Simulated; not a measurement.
# Run report: CH₂F₃Si (charge −1), single-point calculation

System: CH₂F₃Si, charge −1.
Method: HF/def2-SVP, RHF.

The geometry was optimised with wB97X-V/def2-SVP.

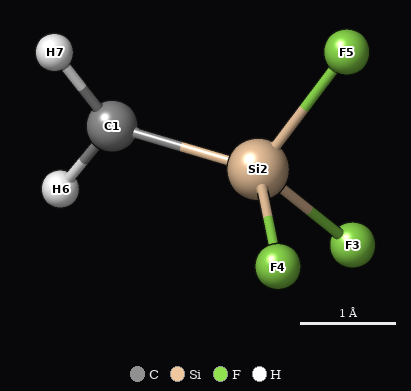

Fig. 1: The structure (ball-and-stick view, seen at a tilt; atoms are numbered from 1 in the order of the input).

## The input
```yaml
crystal:
  periodic: [false, false, false]
  atoms:
    - symbol: C
      position_ang: [-0.692223, 0.504711, 0.763333]
    - symbol: Si
      position_ang: [0.364433, -0.212953, -0.396149]
    - symbol: F
      position_ang: [0.022266, 0.126474, -1.973567]
    - symbol: F
      position_ang: [0.573202, -1.852819, -0.579707]
    - symbol: F
      position_ang: [1.960789, 0.174795, -0.245216]
    - symbol: H
      position_ang: [-1.769548, 0.588892, 0.569277]
    - symbol: H
      position_ang: [-0.397618, 0.602801, 1.816429]
basis:
  gaussian:
    orbitals: def2-SVP
total_charge: -1
hamiltonian:
  xc: hf
```

Run on 1 thread of Arm Neoverse V2, 128 GiB of memory available, shared host.

Launched with:
```bash
dft run input.yaml --threads 1 --pin off --max-ram 3480MiB --events-out events.jsonl --progress --plain --runs-dir runs
```

## Output
```
Functional definition: HF
  name "HF"
  exchange = exact_x
  correlation = 0
804 factors; integrals over basis functions are off by at most 5.8e-4 eV
mean field evaluation 1: about -17034.4950 eV, gradient 3.1e1 eV
mean field evaluation 2: about -17034.5178 eV, gradient 3.1e1 eV
mean field evaluation 4: about -17036.7905 eV, gradient 2.2e0 eV
mean field evaluation 8: about -17036.8090 eV, gradient 1.3e-1 eV
mean field -17036.80910079 eV, -626.0911864901 hartree, gradient 2.0e-5 eV, S^2 0.000000; 0 other end points of the search recorded, 0 dependent functions left out
reference -17036.80910079 eV, -626.0911864901 hartree; 25, 25 occupied and 59, 59 virtual orbitals, 804 factors
Total energy: -17036.80910079 eV, -626.0911864901 hartree
```

## Key numbers

| quantity | value |
| --- | --- |
| outcome | converged |
| total energy | −626.091186 hartree |
| basis functions | 84 |
| SCF solution under orbital rotations | stable |
| wall time | 0.76 s |
| peak memory | 0.12 GiB |
